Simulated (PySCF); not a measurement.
**Excited-state calculation, with input and output: C$_{3}$H$_{10}$OSi$_{2}$**

The run: excited-state calculation of C$_{3}$H$_{10}$OSi$_{2}$. Method and program: TDDFT wB97X-D/def2-SVPD, vertical, gas phase, core orbitals frozen in the response (PySCF 2.14.0).

The geometry comes from this level: GFN2-xTB. It belongs to a series of runs on one base structure; here: SiH2 inserted into a O-C bond.

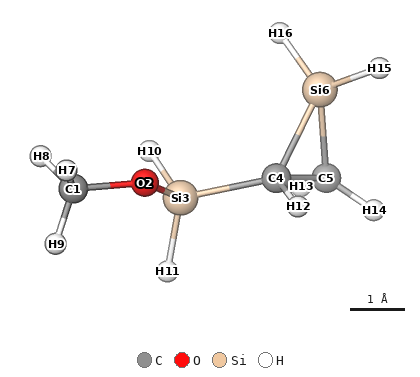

Figure 1. The structure (ball-and-stick view, seen at a tilt; atoms are numbered from 1 in the order of the input). Bond lengths as drawn: C–C 1.54 Å, C–H 1.08 to 1.09 Å, C–O 1.39 Å, C–Si 1.87 to 1.89 Å, H–Si 1.45 to 1.47 Å and O–Si 1.63 Å.

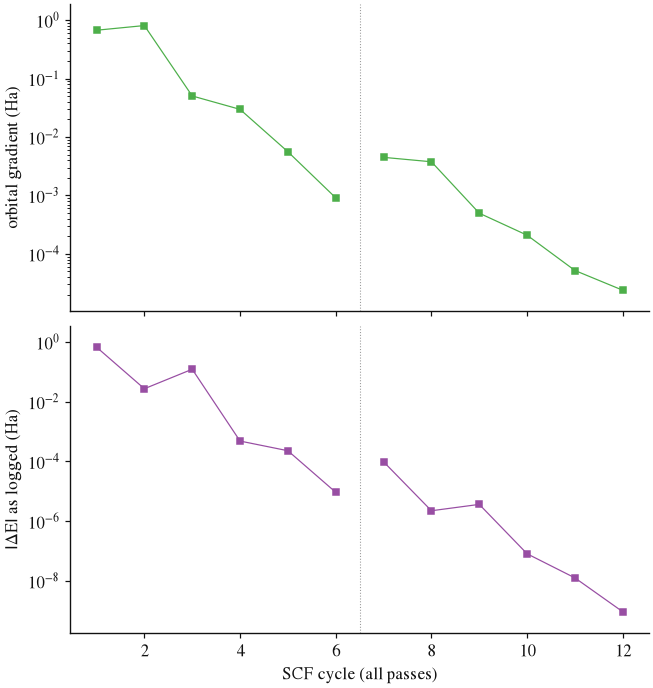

Figure 2. Convergence of the self-consistent field: orbital gradient and size of the energy change against the SCF cycle. The dotted line marks the change from a coarse to the final integration grid. The first 6 cycles use a coarse grid, the final grid takes over at cycle 7, and the field converges after 12 cycles in all.

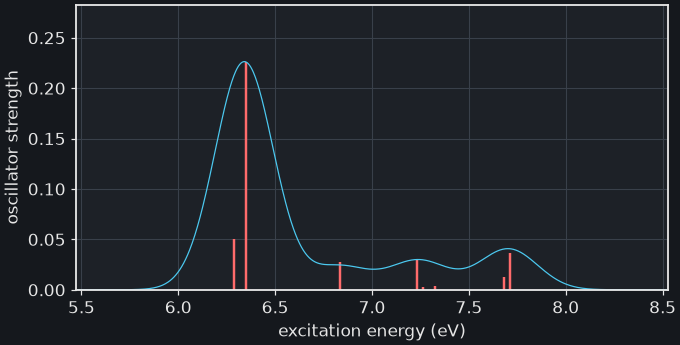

Figure 3. Computed excitations as sticks (degenerate states added up, dark ones marked on the axis), with a Gaussian envelope of 0.35 eV full width at half maximum, scaled to the tallest. Of the 8 states the lowest lies at 6.29 eV (f = 0.050); the strongest line is at 6.35 eV, or 195 nm (f = 0.226).

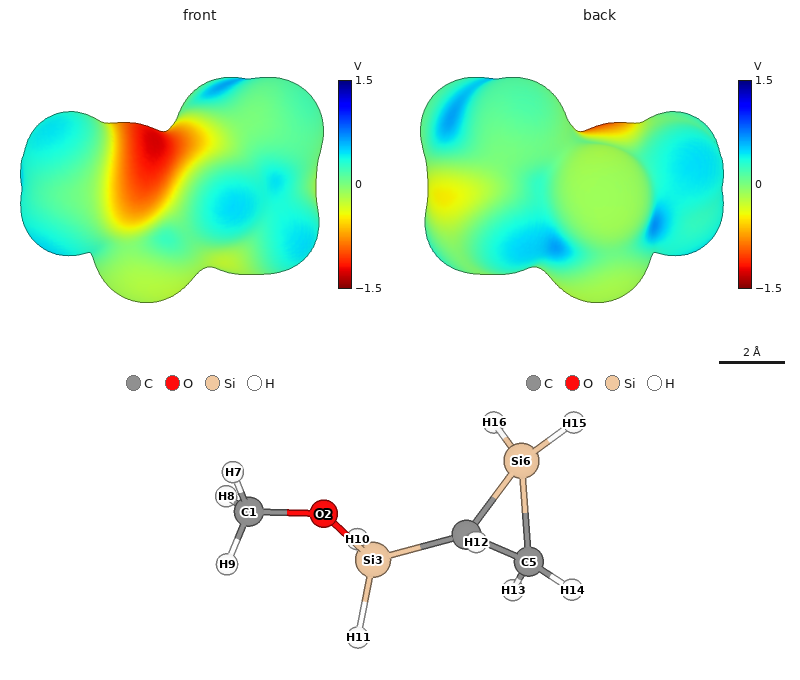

Figure 4. The molecular electrostatic potential painted on the density surface at 0.001 e/bohr³, seen at a tilt and from behind; the colour scale runs from red (negative) to blue (positive). The bare structure is drawn below in the same view. Its dipole moment is 0.31 D.

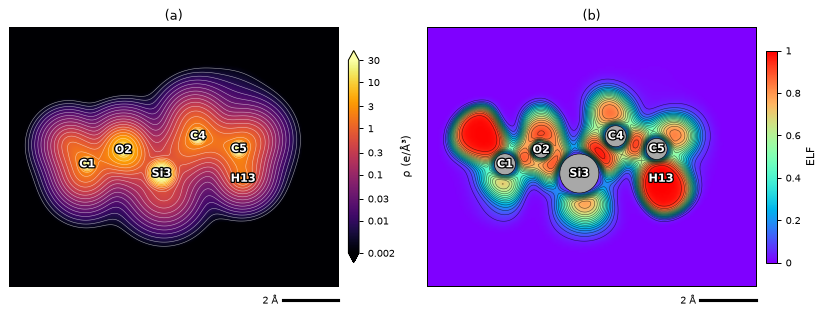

Figure 5. (a) electron density; (b) ELF on the plane of atoms C4, C5 and H13. Grey discs, where drawn, cover atomic cores. The section cuts through C, O, Si and H sites. C–O (1.39 Å): ρ is about 2.1 e/Å³ halfway, with its minimum of 1.8 e/Å³ about 0.5 Å from C; the ELF peaks at about 0.90 between the atoms (a shared but strongly polarised pair). Si–O (1.63 Å): ρ is about 1.2 e/Å³ halfway; the ELF peaks at about 0.85 between the atoms (a polar covalent bond). C–H (1.08 Å): ρ is about 1.9 e/Å³ halfway; the ELF climbs to about 1 towards the hydrogen, as it does in any bond to H; a covalent bond by its length.

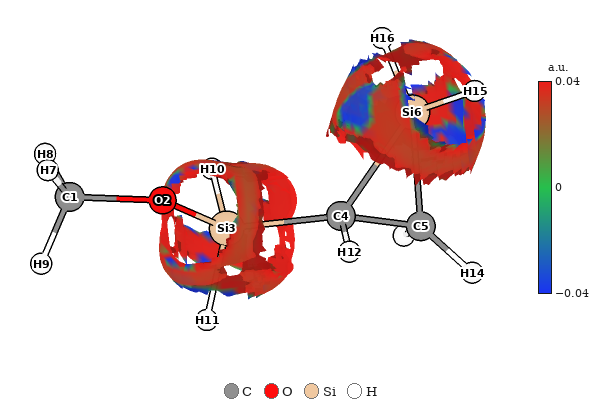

Figure 6. Non-covalent interaction (NCI) plot: the surface where the reduced density gradient is 0.6, for densities under 0.05 a.u., coloured by sign(λ₂)ρ; seen at a tilt.

The input and output of the run follow.

The input:
```
{"job": {"kind": "uv", "xc": "wB97X-D", "basis": "def2-SVPD", "nstates": 8, "ntriplets": 3}, "charge": 0, "multiplicity": 1}
C      2.936117     0.598072    -0.294944
O      1.559815     0.424480    -0.391333
Si     0.641008    -0.574338     0.502894
C     -1.069522    -0.247955    -0.173857
C     -2.249445    -0.907776     0.561412
Si    -2.297414     0.967672     0.592674
H      3.228230     1.400334    -0.973889
H      3.226780     0.865509     0.724100
H      3.463355    -0.317929    -0.574182
H      0.755890    -0.245914     1.932149
H      1.077739    -1.971168     0.344131
H     -1.131022    -0.338581    -1.253150
H     -1.990033    -1.456813     1.455823
H     -2.937816    -1.468826    -0.056106
H     -3.248076     1.627931    -0.288022
H     -1.973204     1.654244     1.830416
```

The first line tells a small driver script what to run in PySCF; the rest is the geometry in Å.

Command:
```bash
OMP_NUM_THREADS=1 python <driver script> task.json out
```

The program's output:
```
coarse grid: 13792 points
cycle   1  E = -773.9375548157  dE =  6.729e-01  |g| = 6.721e-01  |ddm| = 4.969e+00
cycle   2  E = -773.9103653313  dE =  2.719e-02  |g| = 8.078e-01  |ddm| = 1.492e+00
cycle   3  E = -774.0326368004  dE = -1.223e-01  |g| = 5.043e-02  |ddm| = 7.003e-01
cycle   4  E = -774.0331181213  dE = -4.813e-04  |g| = 2.973e-02  |ddm| = 1.266e-01
cycle   5  E = -774.0333462128  dE = -2.281e-04  |g| = 5.598e-03  |ddm| = 4.994e-02
cycle   6  E = -774.0333554605  dE = -9.248e-06  |g| = 9.108e-04  |ddm| = 1.506e-02
final grid: 122408 points
cycle   7  E = -774.1465588685  dE = -9.727e-05  |g| = 4.488e-03  |ddm| = 1.191e-01
cycle   8  E = -774.1465610995  dE = -2.231e-06  |g| = 3.771e-03  |ddm| = 1.801e-02
cycle   9  E = -774.1465647413  dE = -3.642e-06  |g| = 4.973e-04  |ddm| = 5.324e-03
cycle  10  E = -774.1465648220  dE = -8.067e-08  |g| = 2.088e-04  |ddm| = 1.547e-03
cycle  11  E = -774.1465648345  dE = -1.257e-08  |g| = 5.196e-05  |ddm| = 4.073e-04
cycle  12  E = -774.1465648355  dE = -9.195e-10  |g| = 2.387e-05  |ddm| = 1.347e-04
converged SCF energy = -774.1465648355

Static polarisability (au): isotropic 92.534, principal 78.187 89.509 109.907

Singlet excitations
state   eV       nm        f      main configurations
  1   6.2883    197.2   0.05006   H->L 0.38, H->L+1 0.35, H->L+2 0.21
  2   6.3516    195.2   0.22629   H->L 0.57, H->L+1 0.28, H->L+2 0.09
  3   6.8336    181.4   0.02761   H->L+2 0.40, H->L+4 0.24, H->L+1 0.20
  4   7.2298    171.5   0.02937   H->L+3 0.52, H->L+4 0.14
  5   7.2651    170.7   0.00304   H-1->L+1 0.66, H-1->L 0.09
  6   7.3261    169.2   0.00336   H-2->L 0.40, H->L+6 0.21, H->L+4 0.11
  7   7.6792    161.5   0.01274   H->L+7 0.35, H->L+6 0.15, H-2->L 0.14
  8   7.7136    160.7   0.03633   H-2->L 0.23, H->L+4 0.16, H->L+2 0.12

Triplet excitations (Tamm-Dancoff, eV): 5.0227 6.1796 6.4503
```

Key numbers:

| quantity | value |
| --- | --- |
| outcome | converged |
| total energy | −774.146565 hartree |
| HOMO | −8.65 eV |
| LUMO | 1.77 eV |
| dipole moment | 0.31 D |
| mean polarisability | 92.53 a.u. |
| lowest singlet excitation | 6.29 eV |
| hardware | 1 CPU thread, shared host |
| wall time | 71 s |
| peak memory | 0.88 GiB |

Hardware: one thread of Arm Neoverse N1. The machine was shared with other jobs.
